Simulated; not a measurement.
**SrIrO3 (P4/mmm): energies of magnetic orders**

Aim: at the geometry relaxed with parallel moments, start SrIrO3 (P4/mmm) in several magnetic orders and compare their energies.

Program: an electronic-structure code. Level of theory: DFT PBE, scalar-relativistic, plane waves, PAW. These are calculated values, not measurements.

## (1) The structure to begin with

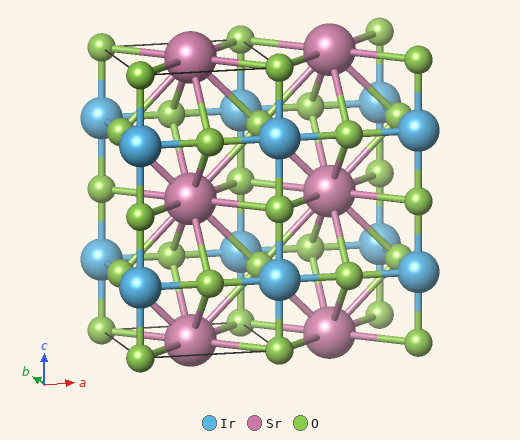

The starting structure, seen slightly off an axis (iridium blue, strontium pink, oxygen green). 2×1×1 cells are drawn. Atoms on the faces are drawn again on the opposite ones.

Structure file:

```
Ir Sr O
1.0
     3.99019    0.00000    0.00000
     0.00000    3.99019    0.00000
     0.00000    0.00000    7.98702
Ir Sr O
2 2 6
Direct
  0.00000 0.00000 0.25000
  0.00000 0.00000 0.75000
  0.50000 0.50000 0.50000
  0.50000 0.50000 0.00000
  0.00000 0.50000 0.25000
  0.00000 0.50000 0.75000
  0.50000 0.00000 0.25000
  0.50000 0.00000 0.75000
  0.00000 0.00000 0.50000
  0.00000 0.00000 0.00000
```

This cell comes from an earlier session at PBE: 12.717 Å³/atom at 0.01 GPa, on a 6×6×4 mesh.

## (2) Antiferromagnetic, in the cell as typed

Contents of input.yaml:

```yaml
crystal:
  lattice:
    - [3.9901860035, 0.0, 0.0]
    - [0.0, 3.9901860035, 0.0]
    - [0.0, 0.0, 7.9870175006]
  atoms:
    - { symbol: Ir, position: [0.0, 0.0, 0.2500019588], spin: 1.0 }
    - { symbol: Ir, position: [0.0, 0.0, 0.7499980412], spin: -1.0 }
    - { symbol: Sr, position: [0.5, 0.5, 0.5] }
    - { symbol: Sr, position: [0.5, 0.5, 0.0] }
    - { symbol: O, position: [0.0, 0.5, 0.2499995711] }
    - { symbol: O, position: [0.0, 0.5, 0.7500004289] }
    - { symbol: O, position: [0.5, 0.0, 0.2499995711] }
    - { symbol: O, position: [0.5, 0.0, 0.7500004289] }
    - { symbol: O, position: [0.0, 0.0, 0.5] }
    - { symbol: O, position: [0.0, 0.0, 0.0] }
basis:
  ecutwfc: 420
  ecutrho_ratio: 4
kpoints:
  mp_grid: { grid: [6, 6, 4] }
hamiltonian:
  xc: pbe
scf:
  occupations: { method: gaussian, width: 0.05 }
  lower_state_search: "off"
output:
  forces: true
  stress: true
  eigenvalues: true
  populations: true
magnetization:
  spin_polarized: true
```

Command:

```
dft run input.yaml --threads 4 --pin off --max-ram 10240MiB --backend cpu --events-out ev --progress --plain --runs-dir out
```

Standard output:

```text
Warning: the atoms were moved onto the symmetric positions of the space group found under crystal.symmetry.tolerance 1.0e-5 (fractional; no operation is sought that the atoms, as they stand in a round, miss by more than twice it, and no atom is moved by as much as it), and the run uses the moved positions. Before a round's move an operation carried an atom to 3.13e-5 Å from where it should land, the largest such distance. Atom 0 (counting from 0) moved farthest, by 1.56e-5 Å; the longest move in fractions of the cell, of whichever atom, is 0.19 of the tolerance, in 1 round. To run the atoms as typed, lower crystal.symmetry.tolerance until the operations that they miss are no longer found, or set crystal.symmetry.detect: false (a key that needs symmetry detection or time reversal refuses this as the deck is read). The positions used, in the order of the run's atom list: position: [0.0, 0.0, 0.25]; position: [0.0, 0.0, 0.75]; position: [0.5, 0.5, 0.5]; position: [0.5, 0.5, 0.0]; position: [0.0, 0.5, 0.24999999999999997]; position: [0.0, 0.5, 0.75]; position: [0.5, 0.0, 0.24999999999999997]; position: [0.5, 0.0, 0.75]; position: [0.0, 0.0, 0.5]; position: [0.0, 0.0, 0.0];
Warning: RAYON_NUM_THREADS=4 ignored (pool sized by the plan → 4); use --threads N
Engine: dft, aarch64-unknown-linux-gnu
Pseudopotentials: kind: paw
Pseudopotential: Ir, paw, valence charge 17, recommended cutoff 420 eV (normal), Ir.paw
Pseudopotential: Sr, paw, valence charge 10, recommended cutoff 420 eV (normal), Sr.paw
Pseudopotential: O, paw, valence charge 6, recommended cutoff 420 eV (normal), O.paw
Functional definition: PBE
  parameter kappa = 0.804
  parameter beta = 0.06672455060314922
  exchange = pbe_x(kappa = kappa, mu = beta*pi^2/3)
  correlation = pbe_c(beta = beta)
Crystal: 10 atoms, lattice volume = 127.166 Å³
Basis set: ecut = 420 eV, 2475 PW (Γ), exchange–correlation on 54×54×108 points (8 copies of the dense FFT grid, shifted against one another)
Bands: 56, of which v1, the nominal top of the filled ones, is band 45 counted from 1 (44 counted from 0)
Symmetry: 16 space group operations
Space group: P4/mmm (ITA 123), of the structure as read, at distance tolerance 5.0e-5 Å
Magnetic group: BNS 123.348 (UNI 1008), of the structure as read, at distance tolerance 5.0e-5 Å
k-points: 30 of 144
Non-local potential: Ir, projectors of the file, l = 0: 3, l = 1: 2, l = 2: 2, l = 3: 1
Non-local potential: Sr, projectors of the file, l = 0: 3, l = 1: 2, l = 2: 2
Non-local potential: O, projectors of the file, l = 0: 2, l = 1: 2, l = 2: 1
PAW form: soft (Blöchl's): semilocal exchange-correlation on the pseudo side does not see the compensation charge
PAW one-centre angular grid: Ir, 590 points (default); XC on 64 Gauss nodes
PAW one-centre angular grid: Sr, 110 points (default); XC on 64 Gauss nodes
PAW one-centre angular grid: O, 110 points (default); XC on 64 Gauss nodes
Initial density: superposition of atomic densities (chi_scale 0.1, normalization cell, long waves kept (reshape's long-wave potential 0.00 eV rms))
Starting moments: Σ|m| = 2 μB on 2 of 10 sites
Starting magnetic order: antiferromagnet; a translation exchanges its spin sublattices: spin-degenerate at every k-point
Initial wavefunctions: pseudopotential atomic-orbital guess
Functional: x = pbe(κ = 0.804, μ = 0.2195149727645171), c = pbe(β = 0.06672455060314922)
SCF iter   1: F=—  HF=-34365.435259 eV  |F-HF|=—  |Δ(HF+E_count)|=         —  Δρ=4.38e-2 (↑4.38e-2 ↓4.38e-2)  dr2=6.42e0  dr2_m=3.30e-1  M=0.000 μB ∫|m|=1.430 μB  β_m=0.30  ethr=3.10e-3  ⟨swp⟩=7.9  Hψ=7535  notcnv=0  defer=9
preconditioner: auto → Kerker (q_TF=auto, 2.576 Å⁻¹)  [metal: Δε(μ)=0.009 eV  Ē_g=12.700 eV  σ=0.050 eV  W_gap=0.10  n_scr=38 (ndim 8)  ℏωp=27.5 eV  f_vac=0.000  D(μ)=6.17/eV (n_scr^D=54)]
spin=Collinear: Kerker preconditioning applied to the charge; magnetization (m = ρ↑ − ρ↓) channel mixes plain (no charge-response kernel on spin).
SCF iter   2: F=—  HF=-34364.744576 eV  |F-HF|=—  |Δ(HF+E_count)|=   6.91e-1  Δρ=3.14e-2 (↑3.14e-2 ↓3.14e-2)  dr2=3.77e0  dr2_m=1.66e-1  M=0.000 μB ∫|m|=1.480 μB  β_m=0.30  ethr=3.10e-3  ⟨swp⟩=2.2  Hψ=2073  notcnv=0  defer=116
SCF iter   3: F=—  HF=-34363.624748 eV  |F-HF|=—  |Δ(HF+E_count)|=    1.12e0  Δρ=1.22e-2 (↑1.22e-2 ↓1.22e-2)  dr2=3.32e-1  dr2_m=1.07e-1  M=0.000 μB ∫|m|=1.391 μB  β_m=0.30  ethr=3.10e-3  ⟨swp⟩=3.6  Hψ=3711  notcnv=0  defer=141
SCF iter   4: F=—  HF=-34363.562645 eV  |F-HF|=—  |Δ(HF+E_count)|=   6.21e-2  Δρ=9.70e-3 (↑9.70e-3 ↓9.70e-3)  dr2=1.08e-1  dr2_m=6.30e-2  M=0.000 μB ∫|m|=1.391 μB  β_m=0.30  ethr=3.69e-4  ⟨swp⟩=2.7  Hψ=2968  notcnv=0  defer=153
SCF iter   5: F=—  HF=-34363.566725 eV  |F-HF|=—  |Δ(HF+E_count)|=   4.08e-3  Δρ=6.19e-3 (↑6.19e-3 ↓6.19e-3)  dr2=2.59e-2  dr2_m=3.58e-2  M=0.000 μB ∫|m|=1.366 μB  β_m=0.30  ethr=1.20e-4  ⟨swp⟩=2.9  Hψ=2915  notcnv=0  defer=153
SCF iter   6: F=—  HF=-34363.570541 eV  |F-HF|=—  |Δ(HF+E_count)|=   3.82e-3  Δρ=4.38e-3 (↑4.38e-3 ↓4.38e-3)  dr2=6.27e-3  dr2_m=2.04e-2  M=0.000 μB ∫|m|=1.345 μB  β_m=0.30  ethr=2.87e-5  ⟨swp⟩=2.2  Hψ=2311  notcnv=0  defer=153
SCF iter   7: F=—  HF=-34363.574368 eV  |F-HF|=—  |Δ(HF+E_count)|=   3.83e-3  Δρ=3.21e-3 (↑3.21e-3 ↓3.21e-3)  dr2=4.92e-4  dr2_m=1.18e-2  M=0.000 μB ∫|m|=1.335 μB  β_m=0.30  ethr=6.97e-6  ⟨swp⟩=2.9  Hψ=3006  notcnv=0  defer=153
Mixer restart at iter 7: flushing history
spin-set hold released at iteration 7 (site moments contracting): the magnetisation degrees of freedom join the quasi-Newton model from the next iteration; the mixer history was flushed
SCF iter   8: F=—  HF=-34363.576413 eV  |F-HF|=—  |Δ(HF+E_count)|=   2.04e-3  Δρ=2.44e-3 (↑2.44e-3 ↓2.44e-3)  dr2=2.32e-4  dr2_m=6.85e-3  M=0.000 μB ∫|m|=1.326 μB  β_m=0.65  ethr=5.46e-7  ⟨swp⟩=2.0  Hψ=2306  notcnv=0  defer=153
SCF iter   9: F=—  HF=-34363.579546 eV  |F-HF|=—  |Δ(HF+E_count)|=   3.13e-3  Δρ=3.28e-4 (↑3.28e-4 ↓3.28e-4)  dr2=1.22e-4  dr2_m=8.54e-5  M=0.000 μB ∫|m|=1.286 μB  β_m=0.64  ethr=2.57e-7  ⟨swp⟩=2.7  Hψ=2996  notcnv=0  defer=153
[... 36 lines left out ...]
SCF iter  46: F=—  HF=-34363.579386 eV  |F-HF|=—  |Δ(HF+E_count)|=   9.25e-6  Δρ=4.50e-5 (↑4.50e-5 ↓4.50e-5)  dr2=9.25e-8  dr2_m=2.34e-6  M=0.000 μB ∫|m|=1.165 μB  ethr=3.55e-11  ⟨swp⟩=4.3  Hψ=7796  notcnv=0
Mixer restart at iter 46: flushing history
iteration 46: the SCF's residuals had fallen too slowly under its mixing. It goes on by minimising its free energy, and can end on another state than longer mixing would; under `scf.algorithm: density_mixing` no SCF does so, but by `scf.convergence.dm_fallback`
SCF iter  47: F=—  HF=-34363.583647 eV  |F-HF|=—  |Δ(HF+E_count)|=   4.26e-3  Δρ=5.51e-4 (↑5.51e-4 ↓5.51e-4)  dr2=2.75e-4  dr2_m=2.82e-4  M=0.000 μB ∫|m|=0.528 μB  ethr=3.55e-11  ⟨swp⟩=6.5  Hψ=14574  notcnv=0
SCF iter  48: F=—  HF=-34363.584233 eV  |F-HF|=—  |Δ(HF+E_count)|=   5.86e-4  Δρ=1.44e-4 (↑1.44e-4 ↓1.44e-4)  dr2=5.65e-5  dr2_m=7.79e-6  M=0.000 μB ∫|m|=0.377 μB  ethr=3.55e-11  ⟨swp⟩=5.0  Hψ=9296  notcnv=0
SCF iter  49: F=—  HF=-34363.584229 eV  |F-HF|=—  |Δ(HF+E_count)|=   4.40e-6  Δρ=4.63e-5 (↑4.63e-5 ↓4.63e-5)  dr2=1.59e-6  dr2_m=1.97e-6  M=0.000 μB ∫|m|=0.374 μB  ethr=3.55e-11  ⟨swp⟩=3.2  Hψ=7296  notcnv=0
SCF iter  50: F=—  HF=-34363.584232 eV  |F-HF|=—  |Δ(HF+E_count)|=   3.87e-6  Δρ=1.11e-5 (↑1.11e-5 ↓1.11e-5)  dr2=6.53e-8  dr2_m=1.22e-7  M=0.000 μB ∫|m|=0.361 μB  ethr=3.55e-11  ⟨swp⟩=3.7  Hψ=7752  notcnv=0
SCF iter  51: F=—  HF=-34363.584233 eV  |F-HF|=—  |Δ(HF+E_count)|=   3.57e-7  Δρ=2.41e-6 (↑2.41e-6 ↓2.41e-6)  dr2=1.01e-8  dr2_m=4.20e-9  M=0.000 μB ∫|m|=0.357 μB  ethr=3.55e-11  ⟨swp⟩=2.1  Hψ=5462  notcnv=0
SCF iter  52: F=—  HF=-34363.584233 eV  |F-HF|=—  |Δ(HF+E_count)|=   7.60e-9  Δρ=4.32e-7 (↑4.32e-7 ↓4.32e-7)  dr2=2.03e-10  dr2_m=1.39e-10  M=0.000 μB ∫|m|=0.356 μB  ethr=1.13e-11  ⟨swp⟩=1.8  Hψ=4874  notcnv=0
SCF iter  53: F=-34363.584233 eV  HF=-34363.584233 eV  |F-HF|=2.91e-11  |Δ(HF+E_count)|=  1.75e-10  Δρ=7.06e-8 (↑7.06e-8 ↓7.06e-8)  dr2=7.49e-12  dr2_m=3.56e-12  M=0.000 μB ∫|m|=0.356 μB  ethr=1.00e-12  ⟨swp⟩=1.0  Hψ=4686  notcnv=0
SCF iter  54: F=-34363.584233 eV  HF=-34363.584233 eV  |F-HF|=2.91e-11  |Δ(HF+E_count)|=    0.00e0  Δρ=7.06e-8 (↑7.06e-8 ↓7.06e-8)  dr2=7.49e-12  dr2_m=3.56e-12  M=0.000 μB ∫|m|=0.356 μB  ethr=1.00e-12  ⟨swp⟩=1.0  Hψ=4695  notcnv=0
SCF 1 converged in 54 iterations: F = -34363.584233 eV  dr2 = 7.49e-12
SCF converged after 54 iterations
Magnetization: 0.0000 μB (45.0000 up, 45.0000 down)
Absolute magnetization: 0.3562 μB (∫|ρ↑−ρ↓|, with the PAW one-centre terms)
Spin contamination: 0.0609 ħ² per cell (⟨S²⟩ above its minimum at these occupations)
Per-site moments (μB) at R_I (Å): [(0.08308945108911073, 0.822975863221875), (-0.08308945108911073, 0.822975863221875), (-1.5209369830714985e-16, 1.1638636272740808), (1.4950352777166328e-16, 1.1638636272740808), (0.02627065907131335, 0.822975863221875), (-0.026270659071313353, 0.822975863221875), (0.026270659071313367, 0.822975863221875), (-0.026270659071313367, 0.822975863221875), (-2.3270204256299635e-16, 0.823661179749375), (2.3614526786392364e-16, 0.823661179749375)]
Free energy (F): -34363.584233 eV
Harris-Foulkes:  -34363.584233 eV  (|F-HF|=2.91e-11)
Internal energy: -34363.573309 eV  (E = F + TS)
E sigma→0 (E₀):  -34363.578771 eV
Entropy (-TS):   -0.010924 eV (-1.092 meV/atom)
Fermi energy:    12.801654 eV
--- Per-component energies (eV) ---
  E_band       = -582.978198
  E_kinetic    = 2784.905138
  E_local      = -6811.188340  (includes V_loc(G=0)·N_el)
  E_nonlocal   = 838.778769
  E_hartree    = 2424.184779
  E_xc         = -1322.876865
  E_vxc        = -1486.141793  (∫ρ·V_xc dr)
  E_paw        = -24783.929472  (= ΣΔE_a)
  E_vpaw       = -757.716726  (= ΣTr[D̂ρ^β])
  E_aug_tail   = 0.015044  (compensation charges beyond the density's cutoff)
  E_ewald      = -7493.462361
  E_smearing   = -0.010924  (= −TS)
  E_closure    = -0.000000  (closes the sum)
  Σ components = -34363.584233   (vs F -34363.584233, Δ=0.00e0)
--- Forces (eV/Å), atoms counted from 1 ---
  atom   1  Ir     0.00000000     0.00000000     0.00000000
  atom   2  Ir     0.00000000     0.00000000     0.00000000
  atom   3  Sr     0.00000000     0.00000000    -0.00000000
  atom   4  Sr    -0.00000000     0.00000000     0.00000000
  atom   5  O     -0.00000000     0.00000000     0.00000000
  atom   6  O     -0.00000000     0.00000000     0.00000000
  atom   7  O      0.00000000    -0.00000000     0.00000000
  atom   8  O      0.00000000     0.00000000     0.00000000
  atom   9  O      0.00000000     0.00000000    -0.00000000
  atom  10  O      0.00000000     0.00000000     0.00000000
  max |Σ_I F_I| component: 1.33e-28 eV/Å
--- Stress (GPa, compression-positive) ---
       -0.049077       0.000000       0.000000
        0.000000      -0.049077       0.000000
        0.000000       0.000000       0.138496
  P = ⅓ Tr σ = 0.0134 GPa (0.134 kbar)
--- Band table (eV; the first three rows and the last of 60) ---
  k-point 0 ↑: bands = ["-80.8095", "-80.7475", "-37.6879", "-37.6879", "-37.6854", "-37.6131", "-37.6095", "-37.6095", "-21.7716", "-21.7542", "-6.9879", "-6.9416", "-5.9814", "-5.9525", "-5.9302", "-5.5251", "-3.7487", "-3.7456", "-3.7456", "-3.7094", "-3.7094", "-3.3832", "4.3752", "7.4114", "7.4114", "7.5435", "7.5435", "7.5496", "7.6222", "7.6222", "8.4600", "9.0777", "9.5459", "9.5736", "9.5736", "9.6711", "9.7478", "9.7478", "9.7496", "9.7848", "9.7848", "10.1278", "10.1282", "10.1282", "12.4937", "12.5096", "12.5498", "12.7371", "12.7371", "15.2024", "16.2672", "16.4892", "16.4920", "18.1757", "18.2016", "18.9402"]
  k-point 1 ↑: bands = ["-80.8095", "-80.7475", "-37.6879", "-37.6879", "-37.6854", "-37.6132", "-37.6095", "-37.6095", "-21.7691", "-21.7567", "-6.9667", "-6.9226", "-5.9794", "-5.9322", "-5.9310", "-5.6245", "-3.7403", "-3.7403", "-3.7147", "-3.7147", "-3.6885", "-3.4306", "4.7764", "7.0075", "7.4262", "7.4262", "7.5235", "7.5235", "7.7690", "7.7690", "8.5906", "8.8412", "8.8412", "9.1647", "9.5522", "9.5786", "9.6383", "9.6644", "9.8015", "9.8015", "9.9518", "9.9518", "10.7529", "10.7529", "12.4488", "12.4488", "12.4940", "12.5498", "13.3392", "15.0167", "16.6387", "16.7314", "16.7407", "17.9171", "17.9185", "18.9950"]
  k-point 2 ↑: bands = ["-80.8095", "-80.7475", "-37.6879", "-37.6879", "-37.6853", "-37.6133", "-37.6095", "-37.6095", "-21.7629", "-21.7629", "-6.9411", "-6.9071", "-5.9772", "-5.9345", "-5.8191", "-5.8142", "-3.7276", "-3.7276", "-3.7275", "-3.7275", "-3.5548", "-3.5518", "5.8103", "5.8220", "7.4707", "7.4707", "7.4765", "7.4765", "8.1744", "8.1744", "8.1978", "8.1978", "8.9450", "8.9866", "9.3644", "9.4147", "9.5594", "9.6568", "9.8563", "9.8563", "9.8987", "9.8987", "11.6814", "11.6814", "11.7257", "11.7257", "12.4943", "12.5497", "14.3874", "14.4360", "17.2733", "17.2737", "17.3149", "17.3199", "17.7994", "17.8106"]
  k-point 29 ↓: bands = ["-80.8095", "-80.7475", "-37.6952", "-37.6952", "-37.6842", "-37.6167", "-37.6167", "-37.6122", "-21.7332", "-21.7332", "-5.9173", "-5.9163", "-5.7094", "-5.7094", "-5.6703", "-5.6703", "-3.8171", "-3.8165", "-3.7178", "-3.7178", "-3.7134", "-3.7134", "4.2544", "4.2764", "4.4071", "4.4330", "5.8527", "5.9110", "5.9641", "5.9782", "6.5287", "6.5287", "6.5753", "6.5753", "10.1910", "10.1910", "10.2077", "10.2077", "10.7754", "10.8366", "12.9192", "12.9192", "12.9998", "12.9998", "13.1992", "13.2962", "16.3928", "16.4250", "18.2628", "18.2676", "18.6912", "18.7333", "18.7333", "18.7338", "18.7344", "18.7344"]
--- Löwdin populations: 10 sites ---
  site symbol       q [e]    m [muB]
     0     Ir     15.5698     0.1049
     1     Ir     15.5698    -0.1049
     2     Sr      8.3091     0.0000
     3     Sr      8.3091     0.0000
     4      O      6.9107     0.0326
     5      O      6.9107    -0.0326
     6      O      6.9107     0.0326
     7      O      6.9107    -0.0326
     8      O      6.9142     0.0000
     9      O      6.9142     0.0000
  spilling = 0.008567 (of n_electrons = 90.000000)
```

It took 73 s on 4 threads of Arm Neoverse V1, shared host; peak memory 0.97 GiB.

In short: volume 12.717 Å³/atom, pressure 0.01 GPa, a metal on this mesh, moments in the atoms' spheres Ir 0.08, -0.08 μB.

In this order, neighbours among magnetic atoms: 4 of 6 parallel, 4 of 12 parallel (shell by shell, nearest first).

(Continued in part 2 of 2.)
